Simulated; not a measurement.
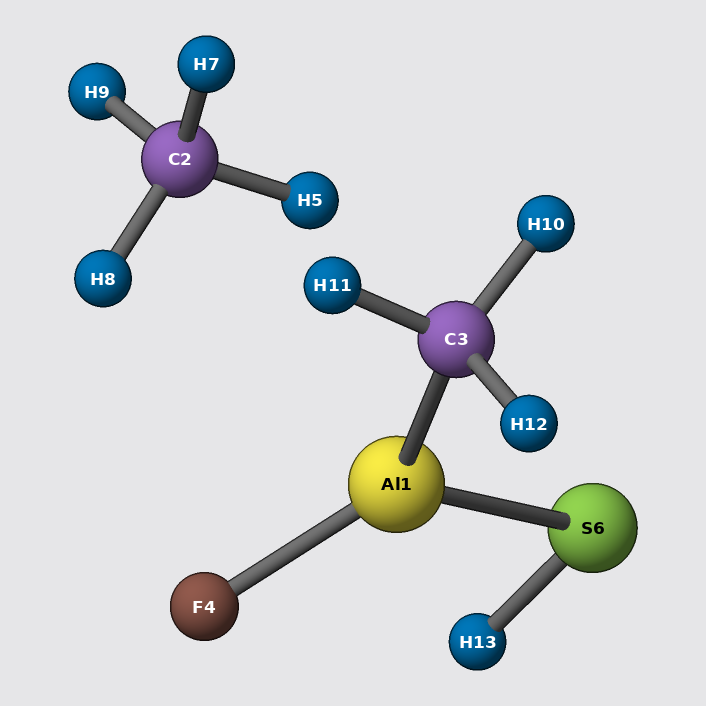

The questions are on Mulliken charges. The geometry was computed by an optimisation with PBE0-D4/def2-TZVP. Properties computed with RKS PBE0-D4/def2-TZVP.

List the Mulliken charges.

| atom | value (e) |
| --- | --- |
| Al1 | 0.64 |
| C2 | −0.58 |
| C3 | −0.62 |
| F4 | −0.35 |
| H5 | 0.16 |
| S6 | −0.36 |
| H7 | 0.15 |
| H8 | 0.17 |
| H9 | 0.15 |
| H10 | 0.15 |
| H11 | 0.15 |
| H12 | 0.15 |
| H13 | 0.18 |

Mulliken values depend strongly on the basis set and can even reverse the polarity of a bond.

Run time: the PBE0-D4/def2-TZVP vibrational analysis behind this (13 atoms in its input) needed 97 s on 8 threads of Arm Neoverse V2. The host was shared, and the program was a development build.
